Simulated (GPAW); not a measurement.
**1T-NiSe2 monolayer: simulated STM images**

Aim: Tersoff-Hamann images of 1T-NiSe2 monolayer at several biases.

Program: GPAW 26.7.0. Level of theory: GPAW, PAW setups; layer in a repeated cell with vacuum, relaxation of atoms and in-plane cell, in the first sound run; inputs show where later runs differ. Results are calculated unless marked as measured.

## (1) Set-up

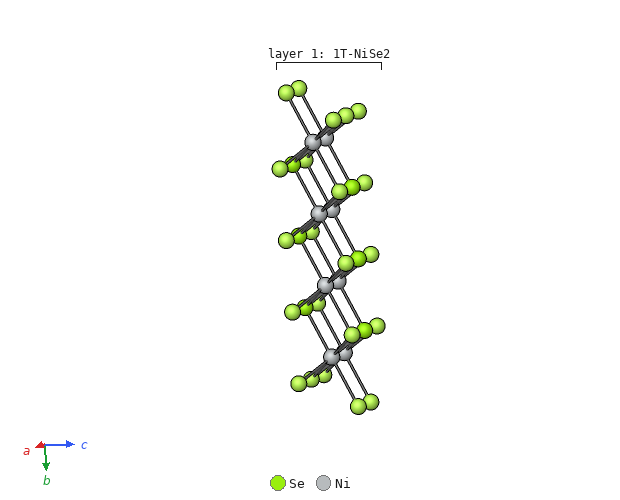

The starting structure, seen from the side, with the c axis across the page (selenium green, nickel light grey). 1×3×1 cells are drawn. Some periodic images of atoms are drawn too.

The cell holds 3 atoms: 2 Se and 1 Ni. Its edges and angles: a = 3.550 Å, b = 3.550 Å, c = 20.241 Å, α = 90.0°, β = 90.0°, γ = 120.0°. Vacuum lies along c.

Coordinates:

```cif
data_structure
_symmetry_space_group_name_H-M 'P 1'
_symmetry_Int_Tables_number 1
_cell_length_a 3.5500
_cell_length_b 3.5500
_cell_length_c 20.2415
_cell_angle_alpha 90.000
_cell_angle_beta 90.000
_cell_angle_gamma 120.000
_cell_volume 220.92
loop_
_atom_site_label
_atom_site_type_symbol
_atom_site_fract_x
_atom_site_fract_y
_atom_site_fract_z
_atom_site_occupancy
Se1 Se 0.66667 0.33333 0.44463 1
Ni2 Ni 0.00000 0.00000 0.50000 1
Se3 Se 0.33333 0.66667 0.55537 1
```

## (2) Relaxation

The atoms are relaxed first, since the surface dipole, and with it the work function, follows the positions of the outer layers.

Contents of run.py:

```python
import json
import numpy as np
from ase import Atoms
from ase.filters import FrechetCellFilter
from ase.optimize import BFGS
from gpaw import GPAW, PW

slab = Atoms(
    ['Se', 'Ni', 'Se'],
    positions=[
        [1.77500, 1.02480, 9.00000],
        [0.00000, 0.00000, 10.12074],
        [-0.00000, 2.04959, 11.24148]],
    cell=[[3.55, 0.0, 0.0], [-1.775, 3.07439, 0.0], [0.0, 0.0, 20.2415]],
    pbc=[True, True, True])

slab.calc = GPAW(mode=PW(600), xc='PBE', kpts={'size': (9, 9, 1), 'gamma': True},
                 occupations={'name': 'fermi-dirac', 'width': 0.05}, nbands='160%',
                 convergence={'density': 1e-05}, maxiter=200,
                 symmetry={'tolerance': 1e-3}, txt='slab.txt')
result = {}
# The in-plane cell is free; stress needs a cell that repeats along all three vectors
path = []
opt = BFGS(FrechetCellFilter(slab, mask=[1, 1, 0, 0, 0, 1]), maxstep=0.2)
opt.attach(lambda: path.append((slab.get_potential_energy(), slab.positions.tolist(), slab.get_forces().tolist())))
result['relaxed'] = bool(opt.run(fmax=0.02, steps=45))
result['path'] = path
result['cell'] = slab.cell.tolist()
print('in-plane lattice', slab.cell.cellpar().round(4)[[0, 1, 5]])
energy = slab.get_potential_energy()
fermi = slab.calc.get_fermi_level()
v = slab.calc.get_electrostatic_potential().mean((0, 1)) - fermi
n = slab.calc.get_pseudo_density().mean((0, 1))
L = slab.cell[2, 2]
z = np.arange(len(v)) * L / len(v)
low, high = slab.positions[:, 2].min(), slab.positions[:, 2].max()
below, above = np.interp([low - 6.8, high + 6.8], z, v)
slopes = [np.interp(x, z, np.gradient(v, z)) for x in (low - 6.8, high + 6.8)]
eps = np.array([[slab.calc.get_eigenvalues(k, s) for k in range(len(slab.calc.get_ibz_k_points()))]
                for s in range(slab.calc.get_number_of_spins())]) - fermi
top, bottom = eps[eps < 0].max(), eps[eps > 0].min()
dipole = slab.get_dipole_moment()[2]
print(f'energy {energy:.4f} eV, Fermi level {fermi:.4f} eV, dipole {dipole:.5f} e A')
print(f'potential 6.8 A off the faces, from the Fermi level: lower {below:.4f} eV, upper {above:.4f} eV')
print(f'slope of the potential there: lower {slopes[0]:.5f}, upper {slopes[1]:.5f} eV/A')
print(f'nearest levels on the mesh: {top:.4f} and {bottom:.4f} eV')
print('magnetic moment', round(slab.get_magnetic_moment(), 3))
result.update(energy=energy, fermi=fermi, dipole=dipole, below=below, above=above, slopes=slopes, edges=[top, bottom],
              z=z.tolist(), v=v.tolist(), n=n.tolist(), positions=slab.positions.tolist(),
              forces=slab.get_forces(apply_constraint=False).tolist(), moments=slab.get_magnetic_moments().tolist())
json.dump(result, open('result.json', 'w'))
```

Command:

```console
$ OMP_NUM_THREADS=1 OPENBLAS_NUM_THREADS=1 python run.py
```

Output:

```text
Step          Energy          fmax
BFGS:    0      -14.833905        1.424499
BFGS:    1      -14.899055        1.077530
BFGS:    2      -14.981337        0.244179
BFGS:    3      -14.985184        0.236377
BFGS:    4      -14.989415        0.264440
BFGS:    5      -14.995038        0.224918
BFGS:    6      -14.999152        0.112060
BFGS:    7      -15.000355        0.034967
BFGS:    8      -15.000469        0.005305
in-plane lattice [  3.5395   3.5395 120.    ]
energy -14.9986 eV, Fermi level -1.9108 eV, dipole -0.00003 e A
potential 6.8 A off the faces, from the Fermi level: lower 4.9722 eV, upper 4.9729 eV
slope of the potential there: lower -0.00015, upper -0.00016 eV/A
nearest levels on the mesh: -0.0671 and 0.1391 eV
magnetic moment 0.0
```

Wall time 5.2 min (1 thread of Arm Neoverse V2, shared host); peak memory 0.33 GiB.

This run has no spin polarisation, although Ni can carry a moment.

This step gave:

```yaml
dipole_along_the_normal: -3.24e-5 e·Å
levels_nearest_the_fermi_level_on_the_mesh: -0.06706, 0.1391 eV from the Fermi level
```

The electrostatic potential energy of an electron (without an applied field's), less the Fermi level, planar mean by z:

```
z (Å)  electrostatic potential energy of an electron (without an applied field's), less the Fermi level, planar mean (eV)
    0                                                                                                                4.97
    2                                                                                                                4.97
    4                                                                                                                4.97
    6                                                                                                                4.96
    8                                                                                                                1.35
   10                                                                                                               -8.84
   12                                                                                                               -2.16
   14                                                                                                                4.95
   16                                                                                                                4.97
   18                                                                                                                4.97
   20                                                                                                                4.97
```

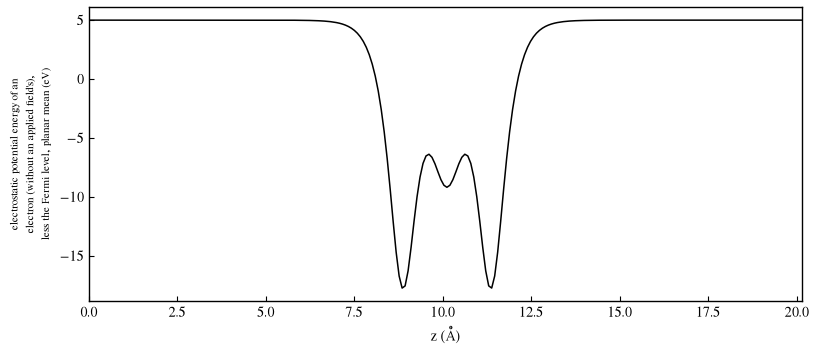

Electrostatic potential energy of an electron (without an applied field's), less the Fermi level, planar mean against z.

Table of pseudo valence density, planar mean by z:

```
z (Å)  pseudo valence density, planar mean (e/Å³)
    5                                      3.7e-5
    6                                      5.5e-4
    7                                     0.00941
    8                                       0.159
    9                                       0.273
   10                                        1.78
   11                                       0.432
   12                                       0.264
   13                                      0.0187
   14                                     0.00105
   15                                      7.0e-5
```

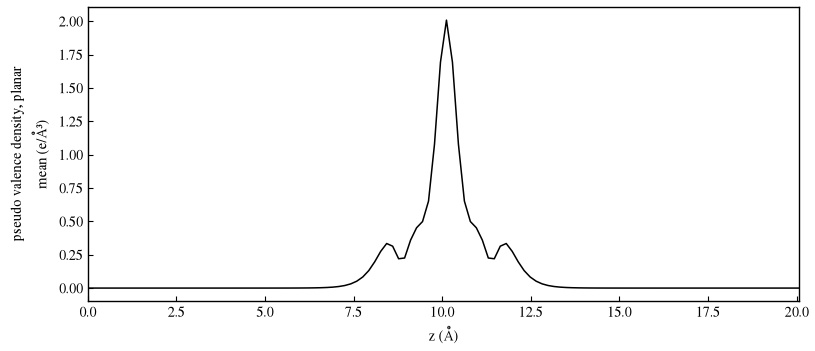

Pseudo valence density, planar mean against z.

The relaxation lowered the energy of the cell by 0.166 eV (energies extrapolated to zero smearing; the optimiser's log prints free energies). The largest force left on a free atom is 0.0053 eV/Å.

## (3) The slab's potential

With the geometry fixed, the planar mean of the potential gives the vacuum level on each side.

This step: GPAW, PAW setups; slab in vacuum (GPAW 26.7.0).

The cell differs from the one that the last finished run ended in (c 20.241 → 20.495 Å).

Contents of run.py:

```python
import json
import numpy as np
from ase import Atoms
from ase.dft.stm import STM
from gpaw import GPAW, PW

slab = Atoms(
    ['Se', 'Ni', 'Se'],
    positions=[
        [1.76973, 1.02176, 9.00000],
        [-0.00000, -0.00000, 10.24768],
        [0.00000, 2.04351, 11.49535]],
    cell=[[3.53947, 0.0, 0.0], [-1.76973, 3.06527, 0.0], [0.0, 0.0, 20.4954]],
    pbc=[True, True, False])

slab.calc = GPAW(mode=PW(400), xc='PBE', kpts={'size': (9, 9, 1), 'gamma': True},
                 occupations={'name': 'fermi-dirac', 'width': 0.05}, nbands='160%',
                 convergence={'density': 1e-05}, maxiter=200,
                 poissonsolver={'dipolelayer': 'xy'},
                 symmetry={'tolerance': 1e-3}, txt='slab.txt')
result = {}
energy = slab.get_potential_energy()
fermi = slab.calc.get_fermi_level()
v = slab.calc.get_electrostatic_potential().mean((0, 1)) - fermi
n = slab.calc.get_pseudo_density().mean((0, 1))
L = slab.cell[2, 2]
z = np.arange(len(v)) * L / len(v)
low, high = slab.positions[:, 2].min(), slab.positions[:, 2].max()
below, above = np.interp([low - 6.8, high + 6.8], z, v)
slopes = [np.interp(x, z, np.gradient(v, z)) for x in (low - 6.8, high + 6.8)]
eps = np.array([[slab.calc.get_eigenvalues(k, s) for k in range(len(slab.calc.get_ibz_k_points()))]
                for s in range(slab.calc.get_number_of_spins())]) - fermi
top, bottom = eps[eps < 0].max(), eps[eps > 0].min()
dipole = slab.get_dipole_moment()[2]
print(f'energy {energy:.4f} eV, Fermi level {fermi:.4f} eV, dipole {dipole:.5f} e A')
print(f'potential 6.8 A off the faces, from the Fermi level: lower {below:.4f} eV, upper {above:.4f} eV')
print(f'slope of the potential there: lower {slopes[0]:.5f}, upper {slopes[1]:.5f} eV/A')
print(f'nearest levels on the mesh: {top:.4f} and {bottom:.4f} eV')
print('magnetic moment', round(slab.get_magnetic_moment(), 3))
result.update(energy=energy, fermi=fermi, dipole=dipole, below=below, above=above, slopes=slopes, edges=[top, bottom],
              z=z.tolist(), v=v.tolist(), n=n.tolist(), positions=slab.positions.tolist(),
              forces=slab.get_forces(apply_constraint=False).tolist(), moments=slab.get_magnetic_moments().tolist())

# Images need the states of the whole zone, up to time reversal
slab.calc = slab.calc.fixed_density(symmetry={'point_group': False}, txt='states.txt', nbands='250%',
                                    convergence={'bands': 'CBM+1.3'})
stm = STM(slab)
result['stm'] = []
for bias in [-1.0, 1.0]:
    height = high + 3.0
    current = stm.get_averaged_current(bias, height)
    x, y, h = stm.scan(bias, current)
    i, f = divmod(height / L * stm.ldos.shape[2], 1)
    I = abs((1 - f) * stm.ldos[:, :, int(i)] + f * stm.ldos[:, :, int(i) + 1])
    print(f'bias {bias} V: mean current at 3.0 A {current:.4e}, corrugation {np.ptp(h):.4f} A')
    result['stm'].append(dict(bias=bias, current=current, h=(h - high).tolist(), I=I.tolist()))
json.dump(result, open('result.json', 'w'))
```

Output:

```text
energy -14.9414 eV, Fermi level -1.9488 eV, dipole -0.00024 e A
potential 6.8 A off the faces, from the Fermi level: lower 4.9696 eV, upper 4.9771 eV
slope of the potential there: lower -0.00003, upper 0.00003 eV/A
nearest levels on the mesh: -0.0685 and 0.1403 eV
magnetic moment 0.0
bias -1.0 V: mean current at 3.0 A 9.1664e-05, corrugation 0.3320 A
bias 1.0 V: mean current at 3.0 A 1.4284e-04, corrugation 0.3567 A
```

Wall time 1.8 min (1 thread); peak memory 0.35 GiB.

Numbers from this step:

```yaml
dipole_along_the_normal: -2.44e-4 e·Å
levels_nearest_the_fermi_level_on_the_mesh: -0.06850, 0.1403 eV from the Fermi level
upper_work_function: 4.977 eV
lower_work_function: 4.970 eV
corrugation_minus_1: 0.3320 Å
corrugation_1: 0.3567 Å
```

The electrostatic potential energy of an electron (without an applied field's), less the Fermi level, planar mean by z:

```
z (Å)  electrostatic potential energy of an electron (without an applied field's), less the Fermi level, planar mean (eV)
    0                                                                                                                4.97
    1                                                                                                                4.97
    2                                                                                                                4.97
    3                                                                                                                4.97
    4                                                                                                                4.97
    5                                                                                                                4.97
    6                                                                                                                4.96
    7                                                                                                                4.82
    8                                                                                                                2.46
    9                                                                                                               -17.6
   10                                                                                                               -7.95
   11                                                                                                               -8.25
   12                                                                                                               -5.05
   13                                                                                                                4.39
   14                                                                                                                4.94
   15                                                                                                                4.97
   16                                                                                                                4.98
   17                                                                                                                4.98
   18                                                                                                                4.98
   19                                                                                                                4.98
   20                                                                                                                4.98
```

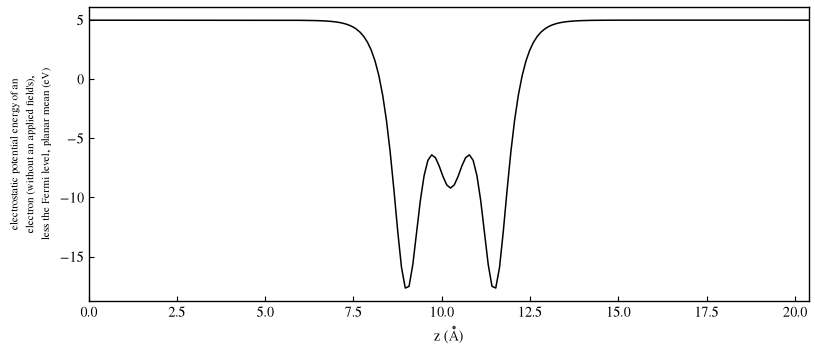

Electrostatic potential energy of an electron (without an applied field's), less the Fermi level, planar mean, plotted against z.

The pseudo valence density, planar mean oscillates, so the rows of the table below give means over windows of 2 Å about each position, cut where the curve ends. Its maxima inside the range that stand out by 2 % of the span (Å: e/Å³): 8.5: 0.330, 10.2: 2.01, 12.0: 0.330. Its minima: 9.0: 0.200, 11.5: 0.200.

Pseudo valence density, planar mean against z; means over each step:

```
z (Å)  pseudo valence density, planar mean (e/Å³)
    4                                      5.3e-6
    6                                     0.00117
    8                                       0.144
   10                                       0.913
   12                                       0.228
   14                                     0.00486
   16                                      1.9e-5
```

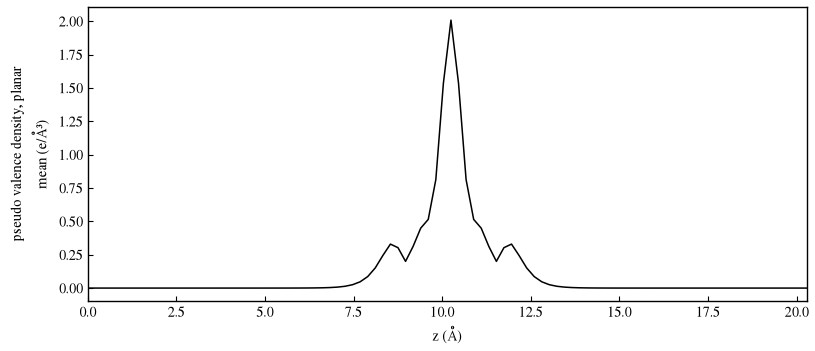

Pseudo valence density, planar mean against z.

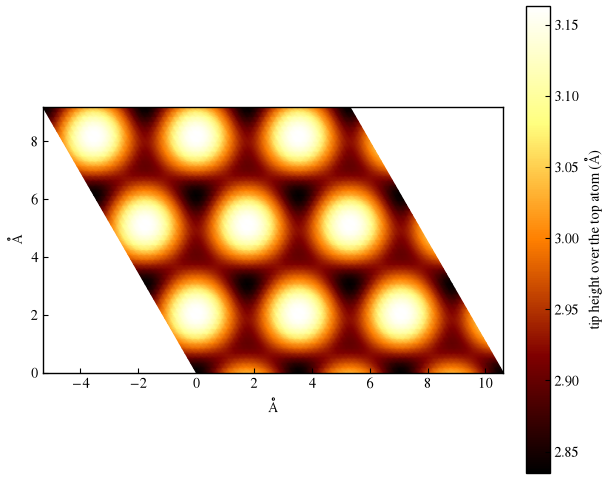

Tip height over the top atom over a1 and a2. Sample bias -1 V, constant current at the mean current 3.0 Å over the top atom. The cell is repeated, with its origin at the lower left corner.

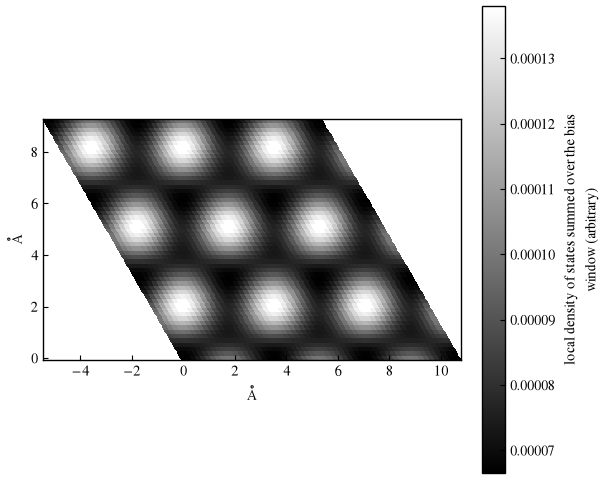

Local density of states summed over the bias window over a1 and a2. Sample bias -1 V, constant height 3.0 Å over the top atom. The cell is repeated, with its origin at the lower left corner.

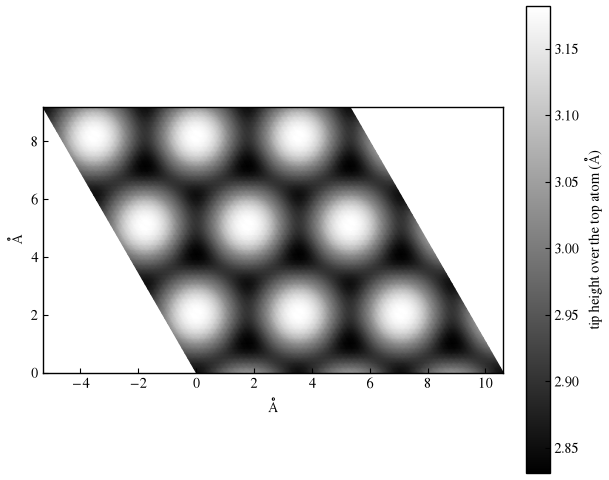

Tip height over the top atom over a1 and a2. Sample bias 1 V, constant current at the mean current 3.0 Å over the top atom. The cell is repeated, with its origin at the lower left corner.

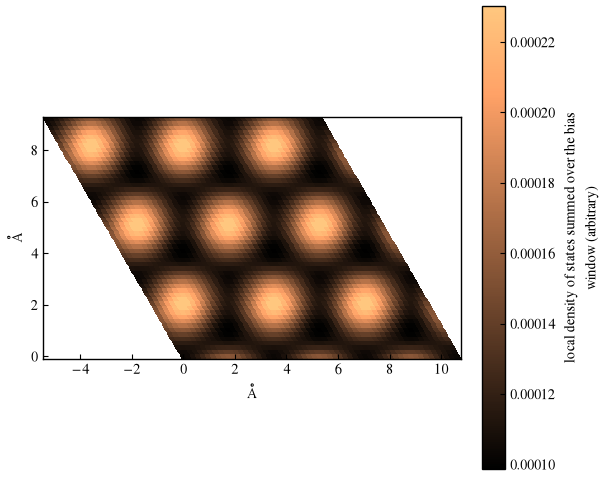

Local density of states summed over the bias window over a1 and a2. Sample bias 1 V, constant height 3.0 Å over the top atom. The cell is repeated, with its origin at the lower left corner.

The potential is flat to 3.5e-5 eV/Å where it is read, so the vacuum is wide enough.

## (4) A changed run

One more run, with changed settings.

Edit run.py of step 3 so:

```diff
@@ -3,3 +3,2 @@
 from ase import Atoms
-from ase.dft.stm import STM
 from gpaw import GPAW, PW
@@ -16,4 +15,4 @@
 slab.calc = GPAW(mode=PW(400), xc='PBE', kpts={'size': (9, 9, 1), 'gamma': True},
-                 occupations={'name': 'fermi-dirac', 'width': 0.05}, nbands='160%',
-                 convergence={'density': 1e-05}, maxiter=200,
+                 occupations={'name': 'fermi-dirac', 'width': 0.05}, nbands='80%',
+                 convergence={'density': 1e-05}, maxiter=75,
                  poissonsolver={'dipolelayer': 'xy'},
@@ -42,16 +41,2 @@
               forces=slab.get_forces(apply_constraint=False).tolist(), moments=slab.get_magnetic_moments().tolist())
-
-# Images need the states of the whole zone, up to time reversal
-slab.calc = slab.calc.fixed_density(symmetry={'point_group': False}, txt='states.txt', nbands='250%',
-                                    convergence={'bands': 'CBM+1.3'})
-stm = STM(slab)
-result['stm'] = []
-for bias in [-1.0, 1.0]:
-    height = high + 3.0
-    current = stm.get_averaged_current(bias, height)
-    x, y, h = stm.scan(bias, current)
-    i, f = divmod(height / L * stm.ldos.shape[2], 1)
-    I = abs((1 - f) * stm.ldos[:, :, int(i)] + f * stm.ldos[:, :, int(i) + 1])
-    print(f'bias {bias} V: mean current at 3.0 A {current:.4e}, corrugation {np.ptp(h):.4f} A')
-    result['stm'].append(dict(bias=bias, current=current, h=(h - high).tolist(), I=I.tolist()))
 json.dump(result, open('result.json', 'w'))
```

Output:

```text
ValueError: Too few bands!  Electrons: 28.0, bands: 80%
```

Wall time 0.79 s (1 thread); peak memory 0.1 GiB.

The program refused the input before any cycle.

The program's message: “ValueError: Too few bands! Electrons: 28.0, bands: 80%”

The change that led to it: nbands = "80 % of the filled bands".

## (5) What came out

- work function, upper and lower face: 4.977 and 4.970 eV
- dipole along the normal: -2.4e-4 e Å, near the numerical noise
- corrugation at -1 V: 0.332 Å
- corrugation at 1 V: 0.357 Å

The tip height varies by 0.33 to 0.36 Å over the cell, much the same at every bias tried. Negative sample bias images filled states, positive bias empty ones. The images are of Tersoff-Hamann type: an s-wave tip, no tip-sample forces, heights closer than in a microscope. The small printed dipole stands for a step of 4.1 meV from the lower to the upper face, and the probes find 7.5 meV; values this small are near the numerical noise of both. The runs had no spin polarisation, so a magnetic state, which thin layers of d-metal atoms can have, wasn't tested. The layer's cell and atoms come from the relaxation; spin-orbit coupling and temperature are left out.

[Logs are printed without paths, hosts, clocks, repeated set-up lines and the standing remarks that a program may print on its own settings, such as how far it seeks lower states.]

[Hosts, paths, dates, database ids (printed as entryN), source tags and the programs' standing remarks are cut or masked in the printed files.]
